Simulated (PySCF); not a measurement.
C6H11ClOSi2

The calculation's input:

```
{"job": {"kind": "nmr", "xc": "PBE0", "basis": "pcSseg-1"}, "charge": 0, "multiplicity": 1}
C      3.196683    -1.579019     0.081766
C      2.374469    -0.810906     0.504836
Si     1.102379     0.373312     1.156150
Cl     1.900729     1.327582     2.776119
C      0.710086     1.641037    -0.207190
C      0.047529     1.015421    -1.435372
C     -1.354787     0.477932    -1.150848
Si    -1.389691    -1.023413     0.017753
O     -2.903942    -1.390409     0.501450
C     -0.469713    -0.577560     1.611179
H      3.915882    -2.252362    -0.288649
H      1.629334     2.138318    -0.523484
H      0.058025     2.425409     0.184113
H      0.677087     0.206369    -1.813026
H     -0.016194     1.775078    -2.221517
H     -1.817648     0.212895    -2.104316
H     -1.959990     1.288781    -0.738038
H     -0.773798    -2.171200    -0.659906
H     -3.589353    -1.622493    -0.118041
H     -1.110877     0.034218     2.243615
H     -0.235130    -1.472048     2.182933
```

Launched as:

```sh
OMP_NUM_THREADS=1 python probes_run.py task.json out
```

Geometry: GFN2-xTB.

Method: PySCF 2.14.0, PBE0/pcSseg-1, SCF density, gas phase, non-relativistic.

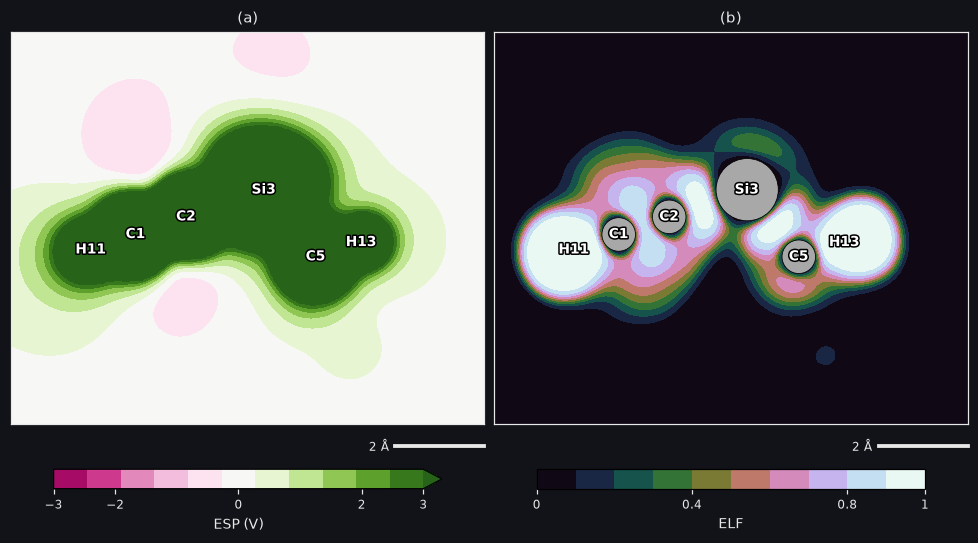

Figure 1. (a) molecular electrostatic potential; (b) electron localisation function on the plane of atoms C2, Si3 and C5. Grey discs cover the atomic cores in the ELF map.

Q: Describe what can be read from this map.

A: The plane passes through C, Si and H nuclei.
C–C (1.20 Å): the ELF peaks at about 0.85 between the atoms: a short, multiple covalent bond.
C–Si (1.86 Å): the ELF peaks at about 0.95 between the atoms; a shared electron pair.
C–Si (1.90 Å): the ELF peaks at about 0.95 between the atoms; a covalent bond.
C–H (1.05 Å): the ELF climbs to about 1 towards the hydrogen, as it does in any bond to H; an ordinary covalent bond to hydrogen.
In this plane, outside the dense part of the molecule, the potential is most negative (−0.8 V) near C2.

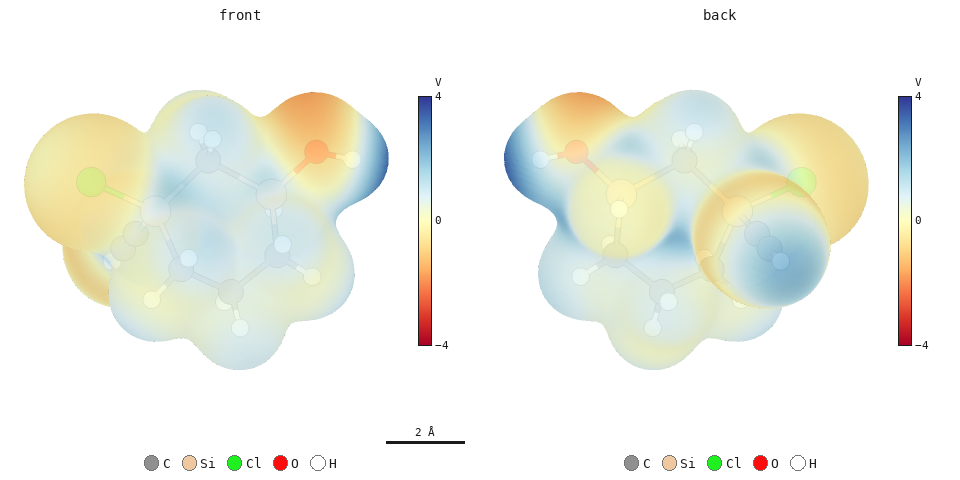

Figure 2. The electrostatic potential painted on the density surface at 0.004 e/bohr³, seen from the front and from behind; the colour scale runs from red (negative) to blue (positive).

Q: Describe the electrostatic potential map.

A: The most negative region (about −1.6 V) lies over O9, the most positive (about +3.2 V) over H19. O9 is a likely acceptor of a hydrogen bond.

The PBE0/pcSseg-1 NMR shielding run behind this (21 atoms in its input) took 2 min of wall time on one thread of Arm Neoverse N1, with a peak memory of 1.1 GiB. The host was shared with other jobs.
